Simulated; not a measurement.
**Single-point calculation of WSi**

The run: single-point calculation of WSi (2 atoms in the cell). Method and program: DFT, PBE, all-electron datasets made for the crystal, Ueff = 3 eV on W d.

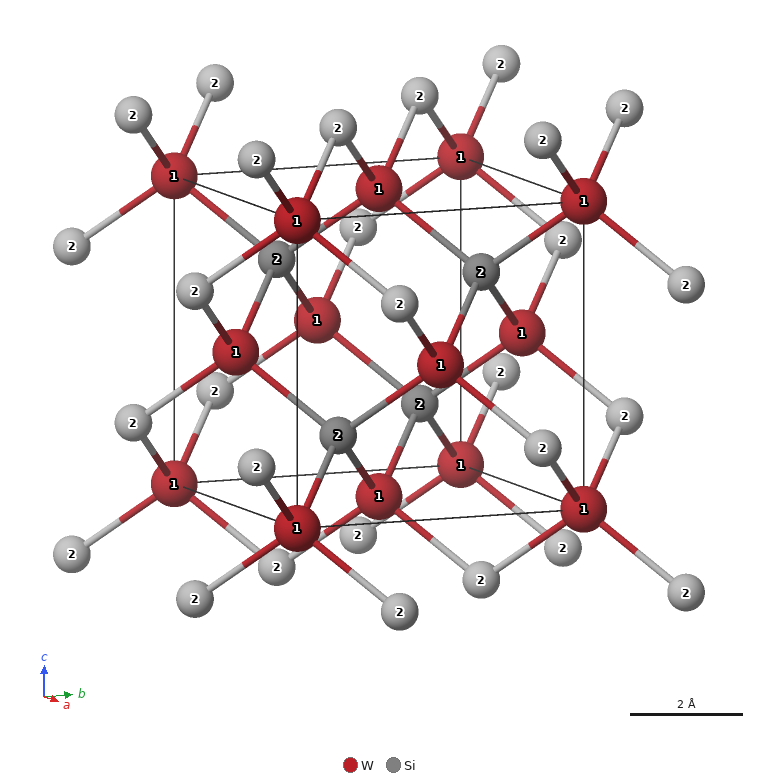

Fig. 1: The input geometry (ball-and-stick view of the cell 4 times as large as that of the calculation, set on its symmetry axes, seen slightly off an axis; neighbours outside the cell are drawn fainter; atoms are numbered from 1 in the order of the input). An atom can appear more than once, as a periodic image. Near neighbours in the periodic cell (some may lie outside the picture): W has 4 Si at 2.42 Å; Si has 4 W at 2.42 Å.

## Input
```yaml
crystal:
  lattice:
    - [0.0, 2.7921289973, 2.7921289973]
    - [2.7921289973, 0.0, 2.7921289973]
    - [2.7921289973, 2.7921289973, 0.0]
  atoms:
    - { symbol: W, position: [0.0, 0.0, 0.0] }
    - { symbol: Si, position: [0.25, 0.25, 0.25] }
kpoints:
  mp_grid: { grid: [11, 11, 11] }
scf:
  occupations: { method: fermi_dirac, width: 0.08 }
hamiltonian:
  xc: pbe
  pseudopotentials: { kind: all_electron, datasets: crystal }
  hubbard: { sites: [{ species: W, l: d, u_eff: 3.0 }], double_counting: fll }
output:
  forces: true
  stress: true
  eigenvalues: true
```

Run on 1 thread of Arm Neoverse V1, 112 GiB of memory available, shared host.

Command:
```bash
dft run input.yaml --threads 1 --pin off --max-ram 2048MiB --backend cpu --events-out ev --progress --plain --runs-dir out
```

## Output
```
Error: 2 input errors — fix all and re-run
  2. hamiltonian.pseudopotentials.datasets: crystal with hamiltonian.hubbard without hamiltonian.hubbard.projectors: augmentation-sphere — beside datasets made for the crystal a Hubbard term projects on shells inside the augmentation spheres: set hamiltonian.hubbard.projectors: augmentation-sphere, with a U that was fitted under it, at the same cutoff radius
```

## Outcome

- outcome: refused by the program
- space group (tolerance 0.01 Å): F-43m (216)

## What went wrong

Settings chosen away from the usual ones: hamiltonian.hubbard = {"sites": [{"species": "W", "l": "d", "u_eff": 3.0}], "double_counting": "fll"}. The program refused the input: “2 input errors — fix all and re-run 2. hamiltonian.pseudopotentials.datasets: crystal with hamiltonian.hubbard without hamiltonian.hubbard.projectors: augmentation-sphere — beside datasets made for the crystal a Hubbard term projects on shells inside the augmentation spheres: set hamiltonian.hubbard.projectors: …”

The run behind this (2 atoms in its input) lasted 0.63 s of wall time on one thread of Arm Neoverse V1. The machine was shared, and the program was a development build.
